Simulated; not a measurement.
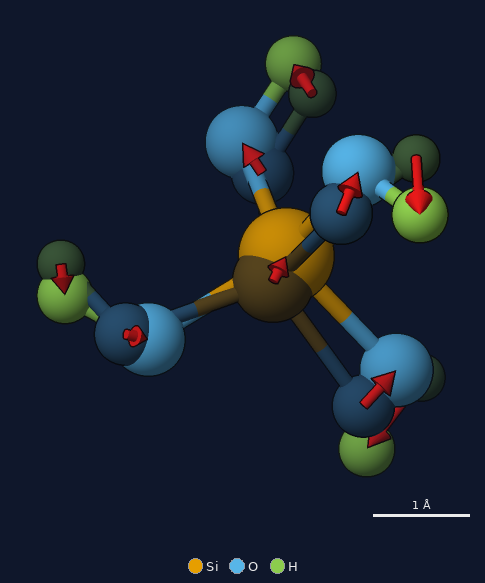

A relaxation of SiH4O4. The starting structure is drawn faded, the final one solid; red arrows show the displacements, at their true length. The two geometries are superimposed by the best rigid fit.

The picture is a ball-and-stick view, seen at a tilt.

The run prepares the start of a later molecular dynamics calculation, from a guessed geometry.

The calculation used RKS BLYP-D4/6-31G.

The input:
```yaml
crystal:
  periodic: [false, false, false]
  atoms:
    - { symbol: Si, position_ang: [0.0, 0.0, 0.0] }
    - { symbol: O, position_ang: [0.0, 0.0, 1.68] }
    - { symbol: H, position_ang: [-0.9095, -0.2814, 2.0171] }
    - { symbol: O, position_ang: [1.5842, 0.0, -0.5594] }
    - { symbol: H, position_ang: [1.9006, -0.9521, -0.6761] }
    - { symbol: O, position_ang: [-0.7913, 1.3709, -0.5594] }
    - { symbol: H, position_ang: [-1.7491, 1.1401, -0.7818] }
    - { symbol: O, position_ang: [-0.7913, -1.3709, -0.5594] }
    - { symbol: H, position_ang: [-1.2459, -1.8365, 0.2129] }
basis:
  gaussian: { orbitals: "6-31G" }
hamiltonian:
  xc: blyp
  dispersion: d4
relax:
  f_tol: 0.02
  max_steps: 40
```

Command:
```bash
dft run input.yaml --threads 1 --pin off --max-ram 2048MiB --backend cpu --events-out ev --progress --plain --runs-dir out
```

**What did the optimiser do to the structure, and how much energy did it gain?**

The atom that moves furthest after the best rigid fit is H7 (0.97 Å). Largest moves by element: H 0.97 Å, O 0.51 Å, Si 0.32 Å. Among the contacts that change: Si1–O2 1.680 → 1.716 Å, O2–H3 1.010 → 0.983 Å. Among the angles between lasting bonds that change: Si1–O4–H5 109.5° → 119.5°, Si1–O6–H7 109.5° → 119.4°, O2–Si1–O4 109.4° → 118.4°. Among other motions, groups turn about Si1–O2 by about 110°, Si1–O6 by about 110°, Si1–O8 by about 25°. After 8 geometry steps the energy has fallen by 0.871 eV. The largest force component goes from 1.9 to 0.008 eV/Å. The run took 12 s on 1 thread of Intel(R) Xeon(R) 6975P-C (Granite Rapids) (shared host), peak memory 0.13 GiB.

Limits of the set-up: the basis has no polarisation functions, which atoms past neon need.
